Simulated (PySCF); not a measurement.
## NMR shielding calculation of C2H3N3

C2H3N3 (1H-1,2,4-Triazole), SMILES c1nc[nH]n1, computed with GIAO PBE0/pcSseg-1 NMR shielding, non-relativistic, gas phase (PySCF 2.14.0).

The geometry comes from this level: GFN2-xTB, MD frame at 12172.5 fs, 300 K. Figures and captions count atoms from 1; the log counts them from 0 in places.

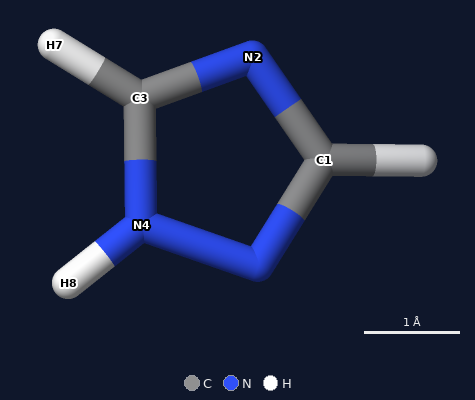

Figure 1. The structure (stick view, seen on its broad side; atoms are numbered from 1 in the order of the input).

**Input file**
```
{"job": {"kind": "nmr", "xc": "PBE0", "basis": "pcSseg-1", "pop": false}, "charge": 0, "multiplicity": 1}
C     -1.308340    -7.820954    -4.883840
N     -2.193771    -7.283756    -4.066391
C     -3.318982    -7.533201    -4.607790
N     -3.135395    -8.237614    -5.741331
N     -1.864992    -8.464152    -5.912553
H     -0.261689    -7.666666    -4.805915
H     -4.293608    -7.295801    -4.253362
H     -3.811958    -8.504423    -6.404492
```

The first line tells a small driver script what to run in PySCF; the rest is the geometry in Å.

Launched with:
```bash
OMP_NUM_THREADS=1 python <driver script> task.json out
```

**Log**
```
coarse grid: 7224 points
cycle   1  E = -241.8837607365  dE =  1.262e+00  |g| = 3.915e-01  |ddm| = 2.685e+00
cycle   2  E = -241.8356921304  dE =  4.807e-02  |g| = 6.291e-01  |ddm| = 8.296e-01
cycle   3  E = -241.9202752233  dE = -8.458e-02  |g| = 6.995e-02  |ddm| = 4.755e-01
cycle   4  E = -241.9208754343  dE = -6.002e-04  |g| = 4.407e-02  |ddm| = 7.107e-02
cycle   5  E = -241.9212727750  dE = -3.973e-04  |g| = 1.120e-02  |ddm| = 3.441e-02
cycle   6  E = -241.9212959422  dE = -2.317e-05  |g| = 4.481e-03  |ddm| = 1.060e-02
cycle   7  E = -241.9213005139  dE = -4.572e-06  |g| = 7.957e-04  |ddm| = 3.847e-03
final grid: 71512 points
cycle   8  E = -241.9459665031  dE = -2.252e-05  |g| = 5.834e-03  |ddm| = 1.968e-02
cycle   9  E = -241.9459639871  dE =  2.516e-06  |g| = 7.010e-03  |ddm| = 9.939e-03
cycle  10  E = -241.9459739174  dE = -9.930e-06  |g| = 9.207e-04  |ddm| = 4.926e-03
cycle  11  E = -241.9459740959  dE = -1.785e-07  |g| = 3.163e-04  |ddm| = 8.169e-04
cycle  12  E = -241.9459741136  dE = -1.765e-08  |g| = 1.439e-04  |ddm| = 2.787e-04
cycle  13  E = -241.9459741178  dE = -4.246e-09  |g| = 2.315e-05  |ddm| = 1.036e-04
cycle  14  E = -241.9459741179  dE = -1.109e-10  |g| = 3.189e-06  |ddm| = 1.696e-05
```

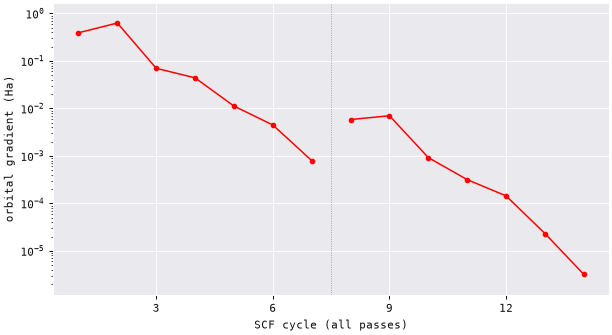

Figure 2. Convergence of the self-consistent field: orbital gradient against the SCF cycle. The dotted line marks the change from a coarse to the final integration grid. The first 7 cycles use a coarse grid, the final grid takes over at cycle 8, and the field converges after 14 cycles in all.

```
converged SCF energy = -241.9459741179

GIAO shielding tensors (ppm)
atom      isotropic    diamagn.    paramagn.     s11        s22        s33       span
  0 C       32.817     242.458    -209.641    -48.450     39.995    106.906    155.356
  1 N       -5.937     293.670    -299.607   -197.504    -90.956    270.648    468.152
  2 C       47.482     249.997    -202.515    -19.364     42.153    119.657    139.021
  3 N       44.079     348.838    -304.759    -88.256     79.118    141.375    229.631
  4 N      -61.739     334.421    -396.160   -313.401    -78.476    206.660    520.061
  5 H       23.881      29.519      -5.637     20.799     24.859     25.986      5.187
  6 H       24.108      33.983      -9.875     21.206     24.001     27.116      5.910
  7 H       22.081      27.516      -5.436     17.892     23.283     25.067      7.175
```

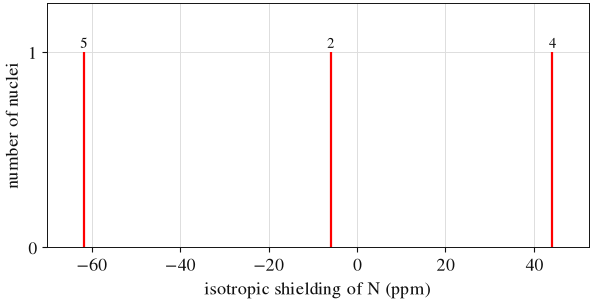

Figure 3. Isotropic shieldings of the nitrogen nuclei in this fixed geometry, labelled by atom number; shielding grows to the right, so chemical shift grows to the left. The least shielded is N5 (−61.7 ppm), the most shielded N4 (44.1 ppm).

**Results in brief**

| quantity | value |
| --- | --- |
| outcome | converged |
| total energy | −241.945974 hartree |
| HOMO | −7.73 eV |
| LUMO | 0.17 eV |
| dipole moment | 2.89 D |
| isotropic shielding, C | 32.8 to 47.5 ppm |
| isotropic shielding, N | −61.7 to 44.1 ppm |
| isotropic shielding, H | 22.1 to 24.1 ppm |
| hardware | 1 CPU thread, shared host |
| wall time | 3.7 s |
| peak memory | 0.47 GiB |

Hardware: one thread of Arm Neoverse V2. The machine was shared with other jobs.
